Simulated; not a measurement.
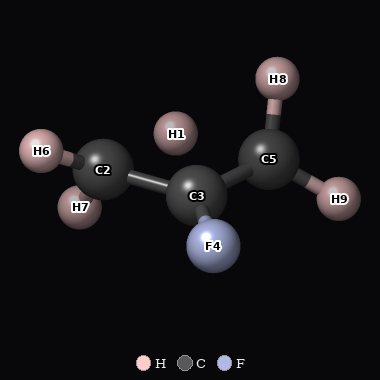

The system is the reacting system C3H5F (one molecule; an intramolecular 1,3-shift); the picture shows the reference structure. First axis: distance H1–C5 (bond that forms). Second axis: distance H1–C2 (bond that breaks). Relaxed at each point: all other coordinates. Grid: 10 × 10 points. Points are written as (first, second). All energies are given in eV relative to a guessed transition structure relaxed with its forming and breaking bonds held. Energies and slopes of some neighbouring points disagree (a jump in structure or state, or too coarse a mesh). The reference is spin-restricted, so regions where a bond is pulled apart into radicals lie too high. Method: RKS PBE0-D4/def2-SVP.

Its coordinates:

```xyz
9

H    -0.3527   -0.8689   -0.3227
C     0.8079   -0.2371   -0.7882
C     0.2281    0.5653    0.2104
F     0.6953    1.7255    0.6377
C    -0.9325   -0.0718    0.6745
H     1.8996   -0.3067   -0.9181
H     0.2618   -0.3024   -1.7367
H    -0.7909   -1.0008    1.2392
H    -1.8167    0.4969    1.0040
```

Range: distance H1–C5 (bond that forms) from 0.963 to 2.463 Å; distance H1–C2 (bond that breaks) from 0.963 to 2.163 Å.

What landscape does the calculation give?

Answer. The lowest grid point is at (2.463 Å, 1.146 Å), −3.30 eV from a guessed transition structure relaxed with its forming and breaking bonds held. It lies at the edge of the scanned range, so the true minimum may lie outside. The energy also falls towards the edge at (1.059 Å, 2.163 Å) (0.28 eV above the lowest), where a further well may lie outside the range. The highest grid point, (0.963 Å, 0.963 Å), lies 9.22 eV above the lowest.

```csv
"second ↓, first →",0.963,1.059,1.192,1.343,1.507,1.682,1.867,2.059,2.258,2.463
2.163,−2.66,−3.02,−2.90,−2.34,−1.56,−0.69,0.16,0.95,1.21,1.01
1.999,−2.35,−2.73,−2.62,−2.07,−1.30,−0.44,0.41,0.86,0.60,0.40
1.839,−1.92,−2.31,−2.23,−1.71,−0.97,−0.13,0.52,0.19,−0.08,−0.27
1.686,−1.33,−1.76,−1.73,−1.26,−0.57,0.22,−0.17,−0.52,−0.79,−0.98
1.539,−0.56,−1.05,−1.10,−0.71,−0.10,−0.41,−0.88,−1.24,−1.52,−1.70
1.398,0.44,−0.15,−0.32,−0.06,−0.39,−1.03,−1.54,−1.93,−2.21,−2.39
1.267,1.69,0.97,0.63,0.11,−0.80,−1.52,−2.08,−2.49,−2.78,−2.96
1.146,3.22,2.35,1.41,0.07,−0.97,−1.78,−2.39,−2.83,−3.12,−3.30
1.040,5.00,3.80,1.90,0.37,−0.81,−1.70,−2.36,−2.81,−3.12,−3.29
0.963,5.92,4.64,2.59,0.92,−0.36,−1.31,−2.00,−2.48,−2.79,−2.96
```

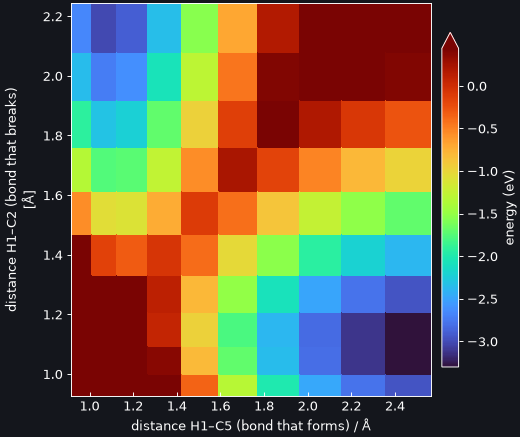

Drawn: one coloured cell a grid point, one colour for all values above the top of the scale.

Each point was launched as `dft run input.yaml --threads 1 --pin off --max-ram 2560MiB --backend cpu --events-out ev --progress --plain --runs-dir out`. Time for the 100 points that were run: 22 min on 1 thread of Intel(R) Xeon(R) Platinum 8259CL CPU @ 2.50GHz (Skylake/Cascade Lake), with other jobs on the host.
